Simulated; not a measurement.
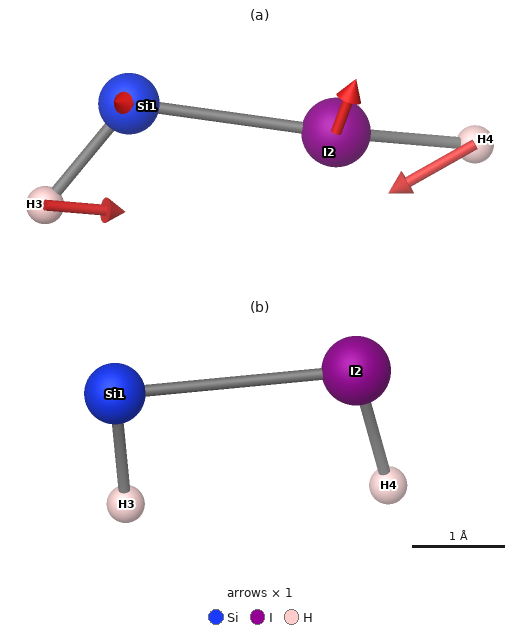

The structure of SiH$_{2}$I (charge +1) before (top) and after (bottom) a relaxation, at one scale. The red arrows give the displacements, at their true length.

A ball-and-stick model, seen at a tilt.

The calculation used RKS PBE-D4/def2-SVP.

The input:
```yaml
crystal:
  periodic: [false, false, false]
  atoms:
    - {symbol: Si, position_ang: [-0.187317, 0.039092, -0.085344]}
    - {symbol: I, position_ang: [1.872677, -0.390846, 0.853231]}
    - {symbol: H, position_ang: [-1.351102, -0.781401, 0.293431]}
    - {symbol: H, position_ang: [3.380225, -1.139403, 1.091897]}
basis:
  gaussian: {orbitals: def2-SVP}
total_charge: 1
hamiltonian: {xc: pbe, dispersion: d4}
relax: {f_tol: 0.03, max_steps: 250}
```

Launched with:
```bash
dft run in.yaml --threads 2 --pin off --events-out ev --progress --plain --max-ram 4352MiB
```

Q: Describe what moved and what it gained.

A: The atom that moves furthest after the best rigid fit is H4 (1.10 Å). By element the largest moves are H 1.10 Å, I 0.66 Å, Si 0.30 Å. Among the contacts that change: Si1–I2 2.304 → 2.673 Å, Si1–H3 1.473 → 1.540 Å, I2–H4 1.700 → 1.650 Å. Bond angles that change, for instance: Si1–I2–H4 158.8° → 101.3°, I2–Si1–H3 119.8° → 86.7°. Among other motions, groups turn about Si1–I2 by about 80°. Over 9 geometry steps the energy falls by 40.5 kcal/mol. The largest force component goes from 3.5 to 0.019 eV/Å. The run took 6.5 s on 2 threads of Arm Neoverse V1 (shared host).
